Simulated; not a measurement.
## Electronic structure of CH₇AlS in real space

The calculation's input:

```
crystal:
  periodic: [false, false, false]
  atoms:
    - { symbol: Al, position_ang: [0.131891, 0.236849, 0.147268] }
    - { symbol: C, position_ang: [0.028753, 0.129048, 2.111788] }
    - { symbol: H, position_ang: [-0.923357, -0.26971, 2.483546] }
    - { symbol: H, position_ang: [0.851811, -0.43966, 2.561323] }
    - { symbol: H, position_ang: [0.106493, 1.142457, 2.535395] }
    - { symbol: H, position_ang: [1.525389, 0.526306, -0.567342] }
    - { symbol: H, position_ang: [-1.208383, 0.175093, -0.722725] }
    - { symbol: S, position_ang: [-0.128518, -3.135344, 0.827798] }
    - { symbol: H, position_ang: [-1.384428, -3.133302, 0.342517] }
    - { symbol: H, position_ang: [-0.392748, -2.119935, 1.724832] }
basis:
  gaussian: { orbitals: "6-31G*" }
hamiltonian:
  xc: pbe0
relax:
  f_tol: 0.03
  max_steps: 50
output:
  orbitals: {}
```

Command:

```sh
dft run input.yaml --threads 1 --pin off --max-ram 2048MiB --backend cpu --events-out ev --progress --plain --runs-dir out
```

The fields are those of the run's last geometry, not of the input's.

Level of theory: RKS PBE0/6-31G*.

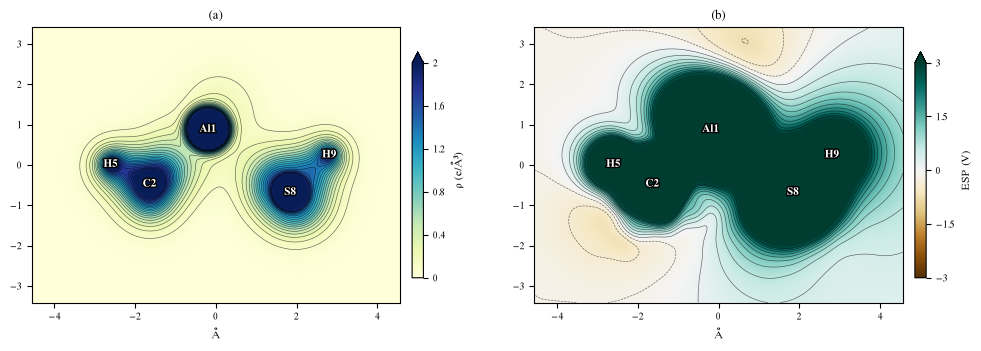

Figure 1. (a) electron density; (b) electrostatic potential on the plane of atoms Al1, C2 and H5.

> What does the map show?

- The section cuts through Al, C, H and S sites.
- C–Al (1.97 Å): ρ is about 0.7 e/Å³ halfway.
- Al–S (2.58 Å): ρ at the midpoint is about 0.32 e/Å³, with its minimum of 0.19 e/Å³ about 0.9 Å from Al.
- C–H (1.10 Å): the density is about 1.9 e/Å³ at the midpoint.
- S–H (1.35 Å): ρ at the midpoint is about 1.5 e/Å³.
- In this plane, outside the dense part of the molecule, the potential is most negative (−0.7 V) near H6, which lies off the plane.

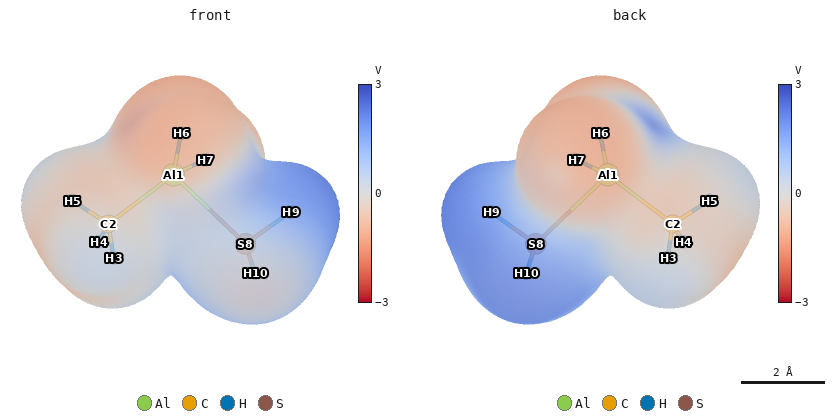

Figure 2. The electrostatic potential painted on the density surface at 0.002 e/bohr³, seen from the front and from behind; the colour scale runs from red (negative) to blue (positive).

> Where is the surface potential most negative and most positive?

The most negative region (about −1.1 V) lies over H6 and H7, the most positive (about +2.1 V) over S8, H9 and H10.

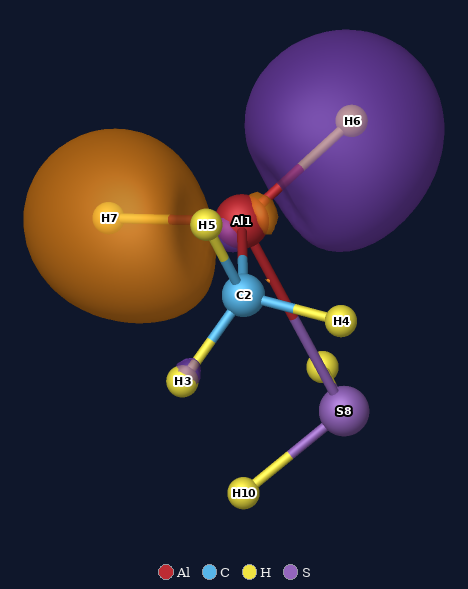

Figure 3. The HOMO−1 at ±0.15 Å⁻³ᐟ² (orange and purple are the two phases), seen at an oblique angle.

> Where does this orbital lie, and at what energy?

It lies mainly on Al1 (about 35 %), H6 (about 35 %) and H7 (about 25 %). Its energy is −7.51 eV.

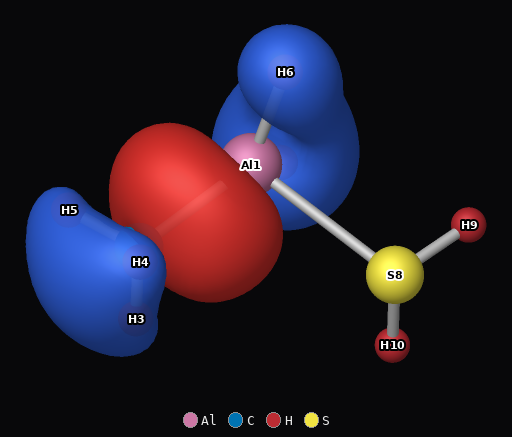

Figure 4. The HOMO at ±0.1 Å⁻³ᐟ² (blue and red are the two phases), seen across its widest extent.

> Where does this orbital lie, and at what energy?

By Hirshfeld shares it lies mainly on C2 (about 45 %), Al1 (about 25 %) and H7 (about 15 %). Its energy is −7.34 eV.

Time and hardware: the PBE0/6-31G* relaxation behind this (10 atoms in its input) needed 70 s of wall time on one thread of Arm Neoverse V1, with a peak memory of 0.14 GiB. The host was shared with other jobs. The program was a development build.
